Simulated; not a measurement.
AlFH6N2S

```csv
atom,x (Å),y (Å),z (Å)
Al,0.5546,0.0798,-0.2053
F,1.2083,-0.9097,-1.4123
N,0.9362,-0.1749,1.5538
N,-1.3771,-0.6169,-0.2617
H,0.7900,2.0679,-2.0188
S,0.2709,2.2385,-0.7717
H,1.2804,-1.0824,1.8773
H,1.4963,0.5481,2.0115
H,-1.6432,-0.9263,0.6816
H,-1.5267,-1.3879,-0.9241
H,-1.9897,0.1640,-0.5305
```

These are results of an electronic-structure code, RKS PBE-D4/6-31G*, not measurements.

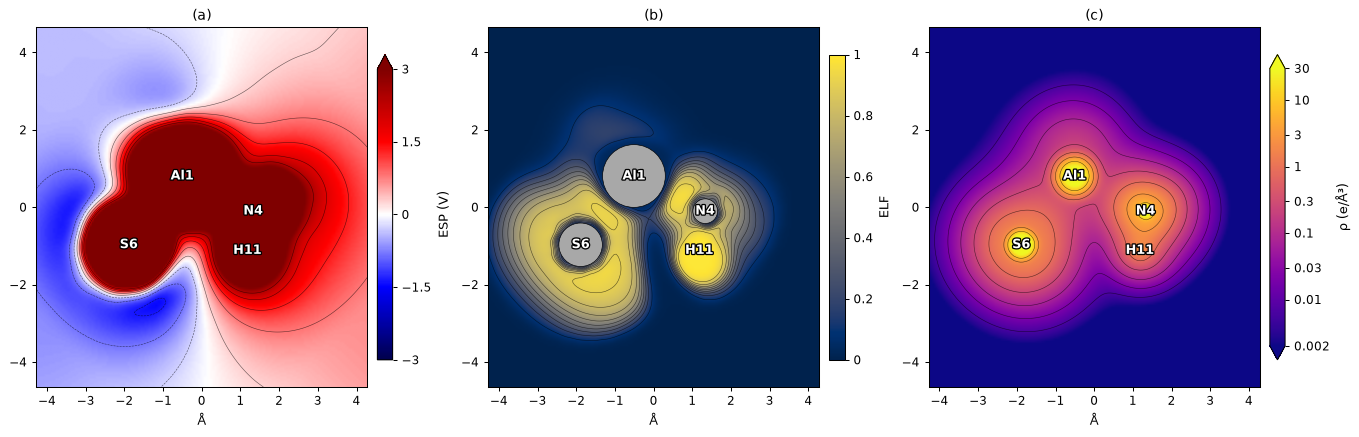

Figure 1. (a) electrostatic potential; (b) ELF; (c) total electron density on the plane of atoms Al1, N4 and H11. Grey discs cover the atomic cores in the ELF map.

### Read the bonding off the picture.

- The section cuts through Al, N, S and H sites.
- Al–S (2.25 Å): ρ at the midpoint is about 0.62 e/Å³; the ELF peaks at about 0.90 in the valence shell of S, 1.0 Å from its nucleus, and is about 0.90 at the midpoint.
- N–H (1.03 Å): ρ is about 2.8 e/Å³ halfway; the ELF climbs to about 1 towards the hydrogen, as it does in any bond to H; an ordinary covalent bond to hydrogen.
- Al–N (2.05 Å): ρ is about 0.48 e/Å³ halfway; the ELF peaks at about 0.95 in the valence shell of N, 0.7 Å from its nucleus, and is about 0.75 at the midpoint.
- The ELF also peaks beside S6, away from the bonds: lone-pair regions.
- In this plane, outside the dense part of the molecule, the potential is most negative (−1.5 V) near S6.

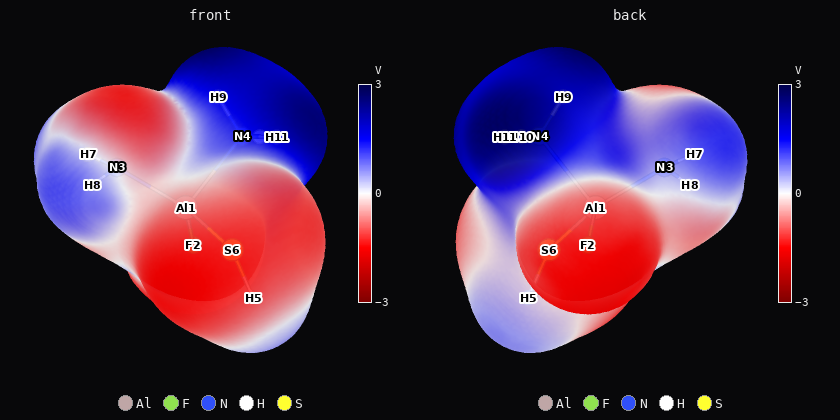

Figure 2. The electrostatic potential painted on the density surface at 0.002 e/bohr³, seen from the front and from behind; the colour scale runs from red (negative) to blue (positive).

### Describe the electrostatic potential map.

The most negative region (about −1.6 V) lies over F2 and S6, the most positive (about +2.8 V) over H10.

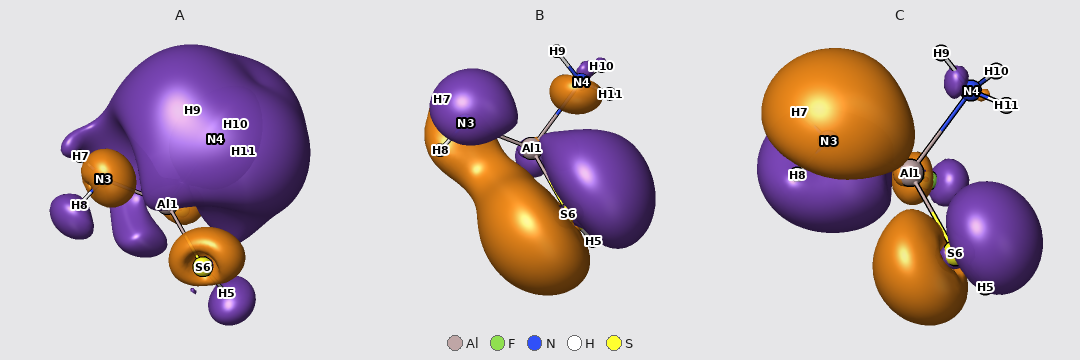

Figure 3. Three frontier orbitals at ±0.06 Å⁻³ᐟ² (orange and purple are the two phases), in no order.

### Order the three orbitals by energy and name them.

B is the HOMO−1 (−5.48 eV). Its weight (Hirshfeld) is mainly on S6 (about 75 %) and N3 (about 10 %); largely a lone pair of S6. C is the HOMO (−5.06 eV). Its weight (Hirshfeld) is mainly on N3 (about 65 %) and S6 (about 15 %). A is the LUMO (−0.36 eV). It lies mainly on N4 (about 20 %), Al1 (about 20 %), H10 (about 15 %), H9 (about 15 %), H11 (about 15 %) and S6 (about 5 %).

### What is the HOMO–LUMO gap?

4.70 eV between the orbital energies.

Cost: the PBE-D4/6-31G* relaxation behind this (11 atoms in its input) took 57 s on 2 threads of Intel Xeon Platinum 8488C (Sapphire Rapids), with a peak memory of 0.17 GiB. The command was `dft run input.yaml --threads 2 --pin off --max-ram 3072MiB --backend cpu --events-out ev --progress --plain --runs-dir out`. The host was shared, and the program was a development build.
